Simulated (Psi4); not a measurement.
## Run report: C3H6 (charge −1), energy and gradient calculation

C3H6, charge −1, multiplicity 2, computed with wB97X/def2-SVPD, UKS (Psi4 1.11).

The geometry is that of the parent species in another charge or spin state. The geometry comes from this level: PBE0-D4/def2-TZVP.

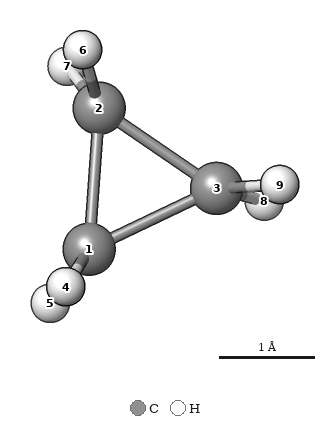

*The input geometry (ball-and-stick view, seen on its broad side; atoms are numbered from 1 in the order of the input).*

Bond lengths as drawn: C–C 1.50 Å and C–H 1.08 Å.

**Input (run_ase.py)**
```python
import numpy as np
from ase.calculators.psi4 import Psi4
from ase import Atoms

atoms = Atoms(['C', 'C', 'C', 'H', 'H', 'H', 'H', 'H', 'H'], positions=[
    [-0.517900, 0.019300, -0.686000],
    [0.732100, 0.469600, 0.003900],
    [-0.184700, -0.504300, 0.676400],
    [-1.333400, 0.726200, -0.773800],
    [-0.419800, -0.654400, -1.528000],
    [0.766100, 1.482700, 0.384900],
    [1.679800, 0.102000, -0.369100],
    [0.140000, -1.533900, 0.760300],
    [-0.773700, -0.153400, 1.514500],
])
calc = Psi4(atoms=atoms, method='wb97x', basis='def2-SVPD', memory='1600MB', num_threads=1, charge=-1, multiplicity=2, label='c3h6', reference='uks')
calc.psi4.set_options({'puream': True, 'e_convergence': 1e-09, 'd_convergence': 1e-08, 'scf_type': 'pk', 'dft_radial_points': 99, 'dft_spherical_points': 590, 'maxiter': 200})
atoms.calc = calc

forces = atoms.get_forces()
print(f'energy: {atoms.get_potential_energy():.6f} eV')
print('forces / eV A^-1')
print(np.round(forces, 5))
```

Launched with:
```bash
python run_ase.py
```

**What the program printed**
```
gradient() will perform analytic gradient computation.

   => Loading Basis Set <=

    Name: DEF2-SVPD
    Role: ORBITAL
    Keyword: BASIS

         ---------------------------------------------------------
                                   SCF
                              UKS Reference
                        1 Threads,   1525 MiB Core
         ---------------------------------------------------------

  ==> Geometry <==

    Molecular point group: c1
    Full point group: C1

    Geometry (in Angstrom), charge = -1, multiplicity = 2:

       Center              X                  Y                   Z               Mass
    ------------   -----------------  -----------------  -----------------  -----------------
         C           -0.527733333333     0.024433333333    -0.684104793808    12.000000000000
         C            0.722266666667     0.474733333333     0.005795206192    12.000000000000
         C           -0.194533333333    -0.499166666667     0.678295206192    12.000000000000
         H           -1.343233333333     0.731333333333    -0.771904793808     1.007825032230
         H           -0.429633333333    -0.649266666667    -1.526104793808     1.007825032230
         H            0.756266666667     1.487833333333     0.386795206192     1.007825032230
         H            1.669966666667     0.107133333333    -0.367204793808     1.007825032230
         H            0.130166666667    -1.528766666667     0.762195206192     1.007825032230
         H           -0.783533333333    -0.148266666667     1.516395206192     1.007825032230

  Running in c1 symmetry.

  Rotational constants: A =      0.67911  B =      0.67909  C =      0.42526 [cm^-1]
  Rotational constants: A =  20359.18165  B =  20358.62539  C =  12749.02386 [MHz]
  Nuclear repulsion =   76.073909003447099

  Charge       = -1
  Multiplicity = 2
  Electrons    = 25
  Nalpha       = 13
  Nbeta        = 12

  ==> Algorithm <==

  SCF Algorithm Type is PK.
  DIIS enabled.
  MOM disabled.
  Fractional occupation disabled.
  Guess Type is SAD.
  Energy threshold   = 1.00e-09
  Density threshold  = 1.00e-08
  Integral threshold = 1.00e-12

  ==> Primary Basis <==

  Basis Set: DEF2-SVPD
    Blend: DEF2-SVPD
    Number of shells: 48
    Number of basis functions: 108
    Number of Cartesian functions: 114
    Spherical Harmonics?: true
    Max angular momentum: 2

  ==> DFT Potential <==

   => LibXC <=

    Version 7.1.2

   => Composite Functional: WB97X <=

    wB97X Hyb-GGA Exchange-Correlation Functional

    Deriv               =              1
    GGA                 =           TRUE
    Meta                =          FALSE

    Exchange Hybrid     =           TRUE
    MP2 Hybrid          =          FALSE

   => Exchange-Correlation Functionals <=

    1.0000   wB97X range-separated functional

   => Exact (HF) Exchange <=

    0.8423            HF,LR [omega = 0.3000]
    0.1577               HF

   => LibXC Density Thresholds  <==

    XC_HYB_GGA_XC_WB97X:  1.00E-14

   => Molecular Quadrature <=

    Radial Scheme          =       TREUTLER
    Pruning Scheme         =           NONE
    Nuclear Scheme         =       TREUTLER

    Blocking Scheme        =         OCTREE
    BS radius alpha        =              1
    Pruning alpha          =              1
    Radial Points          =             99
    Spherical Points       =            590
    Total Points           =         498425
    Total Blocks           =           3550
    Max Points             =            256
    Max Functions          =            108
    Weights Tolerance      =       1.00E-15

  ==> Integral Setup <==

  Using in-core PK algorithm.
   Calculation information:
      Number of atoms:                   9
      Number of AO shells:              48
      Number of primitives:             78
      Number of atomic orbitals:       114
      Number of basis functions:       108

      Integral cutoff                 1.00e-12
      Number of threads:                 1

  Performing in-core PK
  Using 51976323 doubles for integral storage.
  We computed 692043 shell quartets total.
  Whereas there are 692076 unique shell quartets.

  Computing range-separated integrals for PK
  We computed 692043 wK shell quartets total.
  Whereas there are 692076 wK unique shell quartets.

  ==> DiskJK: Disk-Based J/K Matrices <==

    J tasked:                  Yes
    K tasked:                  Yes
    wK tasked:                 Yes
    Omega:               3.000E-01
    Memory [MiB]:             1037
    Schwarz Cutoff:          1E-12

  Cached 6.7% of DFT collocation blocks in 0.098 [GiB].

  Minimum eigenvalue in the overlap matrix is 1.7694922819E-04.
  Reciprocal condition number of the overlap matrix is 1.6648799385E-05.
    Using symmetric orthogonalization.

  ==> Pre-Iterations <==

  SCF Guess: Superposition of Atomic Densities via on-the-fly atomic UHF (no occupation information).

   -------------------------
    Irrep   Nso     Nmo
   -------------------------
     A        108     108
   -------------------------
    Total     108     108
   -------------------------

  ==> Iterations <==

                        Total Energy        Delta E     RMS |[F,P]|

   @UKS iter SAD:  -117.45664166446410   -1.17457e+02   0.00000e+00
   @UKS iter   1:  -117.22041916242551    2.36223e-01   7.06238e-03 DIIS/ADIIS
   @UKS iter   2:  -117.23799412301241   -1.75750e-02   8.23712e-03 DIIS/ADIIS
   @UKS iter   3:  -117.67495289454340   -4.36959e-01   1.02810e-03 DIIS/ADIIS
   @UKS iter   4:  -117.68392019440370   -8.96730e-03   1.63662e-04 DIIS/ADIIS
   @UKS iter   5:  -117.68450661453511   -5.86420e-04   5.89068e-05 DIIS
   @UKS iter   6:  -117.68471080708689   -2.04193e-04   2.67512e-05 DIIS
   @UKS iter   7:  -117.68478685265418   -7.60456e-05   1.08801e-05 DIIS
   @UKS iter   8:  -117.68480005497696   -1.32023e-05   2.48238e-06 DIIS
   @UKS iter   9:  -117.68480050074383   -4.45767e-07   3.34445e-07 DIIS
   @UKS iter  10:  -117.68480050358464   -2.84081e-09   1.38310e-07 DIIS
   @UKS iter  11:  -117.68480050385405   -2.69409e-10   6.06470e-08 DIIS
   @UKS iter  12:  -117.68480050398847   -1.34420e-10   2.54941e-08 DIIS
   @UKS iter  13:  -117.68480050409161   -1.03142e-10   2.48111e-08 DIIS
   @UKS iter  14:  -117.68480050413685   -4.52332e-11   2.50063e-08 DIIS
   @UKS iter  15:  -117.68480050316764    9.69209e-10   2.00369e-08 DIIS
   @UKS iter  16:  -117.68480050167766    1.48998e-09   6.86119e-09 DIIS
   @UKS iter  17:  -117.68480050160667    7.09832e-11   3.35895e-09 DIIS
  Energy and wave function converged.

  ==> Post-Iterations <==

   Electrons on quadrature grid:
      Nalpha   =   13.0000025661 ; deviation = 2.566e-06
      Nbeta    =   12.0000010068 ; deviation = 1.007e-06
      Ntotal   =   25.0000035729 ; deviation = 3.573e-06

   @Spin Contamination Metric:   6.788778979E-04
   @S^2 Expected:                7.500000000E-01
   @S^2 Observed:                7.506788779E-01
   @S   Expected:                5.000000000E-01
   @S   Observed:                5.000000000E-01

    Orbital Energies [Eh]
    ---------------------

    Alpha Occupied:

       1A    -10.091516     2A    -10.091236     3A    -10.091213
       4A     -0.806811     5A     -0.541195     6A     -0.541182
       7A     -0.435917     8A     -0.406565     9A     -0.290399
      10A     -0.290385    11A     -0.227469    12A     -0.227457
      13A      0.098065

    Alpha Virtual:

      14A      0.236409    15A      0.236419    16A      0.276202
      17A      0.325822    18A      0.356667    19A      0.356670
      20A      0.381867    21A      0.392083    22A      0.392098
      23A      0.420657    24A      0.420668    25A      0.430595
      26A      0.435073    27A      0.435088    28A      0.453489
      29A      0.526057    30A      0.526082    31A      0.539124
      32A      0.542094    33A      0.567642    34A      0.572163
      35A      0.608625    36A      0.608637    37A      0.626704
      38A      0.626714    39A      0.646882    40A      0.651945
      41A      0.651959    42A      0.664003    43A      0.669651
      44A      0.669658    45A      0.672117    46A      0.672144
      47A      0.723793    48A      0.728039    49A      0.728061
      50A      0.754114    51A      0.754126    52A      0.772702
      53A      0.788217    54A      0.788220    55A      0.882339
      56A      0.882350    57A      0.935938    58A      1.017099
      59A      1.034017    60A      1.126170    61A      1.126171
      62A      1.184131    63A      1.184160    64A      1.245889
      65A      1.261279    66A      1.261312    67A      1.265095
      68A      1.324470    69A      1.415780    70A      1.415785
      71A      1.472894    72A      1.530940    73A      1.530949
      74A      1.638213    75A      1.638234    76A      1.838978
      77A      1.838981    78A      1.863741    79A      1.950837
      80A      1.950852    81A      2.026043    82A      2.060570
      83A      2.077825    84A      2.146978    85A      2.146998
      86A      2.268173    87A      2.268175    88A      2.347518
      89A      2.350855    90A      2.379491    91A      2.379522
      92A      2.440673    93A      2.440722    94A      2.632087
      95A      2.695153    96A      2.695174    97A      2.731755
      98A      2.731759    99A      2.976627   100A      3.069249
     101A      3.069272   102A      3.163938   103A      3.165844
     104A      3.221646   105A      3.346716   106A      3.346809
     107A      3.510788   108A      3.510826

    Beta Occupied:

       1A    -10.090505     2A    -10.090232     3A    -10.090208
       4A     -0.805624     5A     -0.537404     6A     -0.537388
       7A     -0.435164     8A     -0.401936     9A     -0.289703
      10A     -0.289688    11A     -0.225548    12A     -0.225536

    Beta Virtual:

      13A      0.268374    14A      0.293150    15A      0.293185
      16A      0.306291    17A      0.337735    18A      0.380067
      19A      0.391383    20A      0.391426    21A      0.398854
      22A      0.398869    23A      0.427701    24A      0.433510
      25A      0.433544    26A      0.437210    27A      0.437216
      28A      0.453116    29A      0.567942    30A      0.573831
      31A      0.573864    32A      0.578709    33A      0.597970
      34A      0.598462    35A      0.628913    36A      0.628953
      37A      0.641388    38A      0.641414    39A      0.652383
      40A      0.652386    41A      0.658337    42A      0.691016
      43A      0.691047    44A      0.698995    45A      0.706148
      46A      0.706235    47A      0.739559    48A      0.748853
      49A      0.748898    50A      0.781054    51A      0.781108
      52A      0.783306    53A      0.806732    54A      0.806762
      55A      0.884564    56A      0.884603    57A      0.962882
      58A      1.006276    59A      1.037441    60A      1.129499
      61A      1.129516    62A      1.191648    63A      1.191686
      64A      1.252676    65A      1.271827    66A      1.271860
      67A      1.279439    68A      1.315493    69A      1.423250
      70A      1.423260    71A      1.477155    72A      1.535057
      73A      1.535067    74A      1.638835    75A      1.638858
      76A      1.840273    77A      1.840280    78A      1.866880
      79A      1.952451    80A      1.952467    81A      2.028388
      82A      2.065173    83A      2.076310    84A      2.145624
      85A      2.145643    86A      2.268579    87A      2.268581
      88A      2.348422    89A      2.351633    90A      2.378401
      91A      2.378432    92A      2.443340    93A      2.443389
      94A      2.632221    95A      2.696700    96A      2.696715
      97A      2.732895    98A      2.732897    99A      2.976909
     100A      3.072204   101A      3.072227   102A      3.165958
     103A      3.168521   104A      3.223587   105A      3.348544
     106A      3.348636   107A      3.512788   108A      3.512827

    Final Occupation by Irrep:
              A
    DOCC [    12 ]
    SOCC [     1 ]
    NA   [    13 ]
    NB   [    12 ]

  @UKS Final Energy:  -117.68480050160667

   => Energetics <=

    Nuclear Repulsion Energy =             76.0739090034470991
    One-Electron Energy =                -311.3150299155591938
    Two-Electron Energy =                 130.1196680288698531
    DFT Exchange-Correlation Energy =     -12.5633476183644390
    Empirical Dispersion Energy =           0.0000000000000000
    VV10 Nonlocal Energy =                  0.0000000000000000
    Total Energy =                       -117.6848005016066736

  UHF NO Occupations:
  HONO-2 :   11  A 1.9999473
  HONO-1 :   12  A 1.9999120
  HONO-0 :   13  A 1.0000000
  LUNO+0 :   14  A 0.0000880
  LUNO+1 :   15  A 0.0000527
  LUNO+2 :   16  A 0.0000412
  LUNO+3 :   17  A 0.0000411

Computation Completed

Properties will be evaluated at   0.000000,   0.000000,   0.000000 [a0]

Properties computed using the SCF density matrix

 Multipole Moments:

 ------------------------------------------------------------------------------------
     Multipole            Electronic (a.u.)      Nuclear  (a.u.)        Total (a.u.)
 ------------------------------------------------------------------------------------

 L = 1.  Multiply by 2.5417464519 to convert [e a0] to [Debye]
 Dipole X            :          0.0017775            0.0000000            0.0017775
 Dipole Y            :         -0.0004465            0.0000000           -0.0004465
 Dipole Z            :          0.0025522            0.0001605            0.0027127
 Magnitude           :                                                    0.0032738

 ------------------------------------------------------------------------------------

	total time  =         88 seconds =       1.47 minutes

         ------------------------------------------------------------
                                   SCF GRAD
         ------------------------------------------------------------

  ==> Geometry <==

    Molecular point group: c1
    Full point group: C1

    Geometry (in Angstrom), charge = -1, multiplicity = 2:

       Center              X                  Y                   Z               Mass
    ------------   -----------------  -----------------  -----------------  -----------------
         C           -0.527733333333     0.024433333333    -0.684104793808    12.000000000000
         C            0.722266666667     0.474733333333     0.005795206192    12.000000000000
         C           -0.194533333333    -0.499166666667     0.678295206192    12.000000000000
         H           -1.343233333333     0.731333333333    -0.771904793808     1.007825032230
         H           -0.429633333333    -0.649266666667    -1.526104793808     1.007825032230
         H            0.756266666667     1.487833333333     0.386795206192     1.007825032230
         H            1.669966666667     0.107133333333    -0.367204793808     1.007825032230
         H            0.130166666667    -1.528766666667     0.762195206192     1.007825032230
         H           -0.783533333333    -0.148266666667     1.516395206192     1.007825032230

  Nuclear repulsion =   76.073909003447099

  ==> Basis Set <==

  Basis Set: DEF2-SVPD
    Blend: DEF2-SVPD
    Number of shells: 48
    Number of basis functions: 108
    Number of Cartesian functions: 114
    Spherical Harmonics?: true
    Max angular momentum: 2

  ==> DirectJKGrad: Integral-Direct SCF Gradients <==

    Gradient:                    1
    J tasked:                  Yes
    K tasked:                  Yes
    wK tasked:                 Yes
    Omega:               3.000E-01
    Integrals threads:           1
    Schwarz Cutoff:          1E-12

  ==> DFT Potential <==

   => LibXC <=

    Version 7.1.2

   => Composite Functional: WB97X <=

    wB97X Hyb-GGA Exchange-Correlation Functional

    Deriv               =              1
    GGA                 =           TRUE
    Meta                =          FALSE

    Exchange Hybrid     =           TRUE
    MP2 Hybrid          =          FALSE

   => Exchange-Correlation Functionals <=

    1.0000   wB97X range-separated functional

   => Exact (HF) Exchange <=

    0.8423            HF,LR [omega = 0.3000]
    0.1577               HF

   => LibXC Density Thresholds  <==

    XC_HYB_GGA_XC_WB97X:  1.00E-14

   => Molecular Quadrature <=

    Radial Scheme          =       TREUTLER
    Pruning Scheme         =           NONE
    Nuclear Scheme         =       TREUTLER

    Blocking Scheme        =         OCTREE
    BS radius alpha        =              1
    Pruning alpha          =              1
    Radial Points          =             99
    Spherical Points       =            590
    Total Points           =         498425
    Total Blocks           =           3550
    Max Points             =            256
    Max Functions          =            108
    Weights Tolerance      =       1.00E-15

  -Total Gradient:
     Atom            X                  Y                   Z
    ------   -----------------  -----------------  -----------------
       1       -0.001415284436     0.000075205669    -0.001846702449
       2        0.001960688286     0.001183312060    -0.000037480408
       3       -0.000548330870    -0.001300672123     0.001828250176
       4        0.005621334186    -0.006386650520    -0.001563169744
       5       -0.002726500424     0.006246354308     0.005324170779
       6        0.002192656737    -0.007550464049    -0.003438763263
       7       -0.006176095961     0.005018351706     0.003441721979
       8       -0.003633301679     0.007660318283     0.001591118273
       9        0.004710810876    -0.004953085437    -0.005302747834

	total time  =         18 seconds =       0.30 minutes
```

**Standard output**
```
energy: -3202.366536 eV
forces / eV A^-1
[[ 0.07278 -0.00387  0.09496]
 [-0.10082 -0.06085  0.00193]
 [ 0.0282   0.06688 -0.09401]
 [-0.28906  0.32841  0.08038]
 [ 0.1402  -0.3212  -0.27378]
 [-0.11275  0.38826  0.17683]
 [ 0.31759 -0.25805 -0.17698]
 [ 0.18683 -0.39391 -0.08182]
 [-0.24224  0.2547   0.27268]]
```

**Results in brief**

```json
{"quantity": "outcome", "value": "converged"}
{"quantity": "total energy", "value": "−117.684801 hartree"}
{"quantity": "basis functions", "value": "108"}
{"quantity": "largest force", "value": "0.446 eV/Å"}
{"quantity": "⟨S²⟩", "value": "0.751"}
{"quantity": "hardware", "value": "1 thread of Intel Xeon @ 2.50GHz (Skylake/Cascade Lake), 192 GiB of memory available, shared host"}
{"quantity": "wall time", "value": "1.8 min"}
{"quantity": "peak memory", "value": "0.74 GiB"}
```

**Remarks**

The record of the run, not the program, notes: unbound anion.
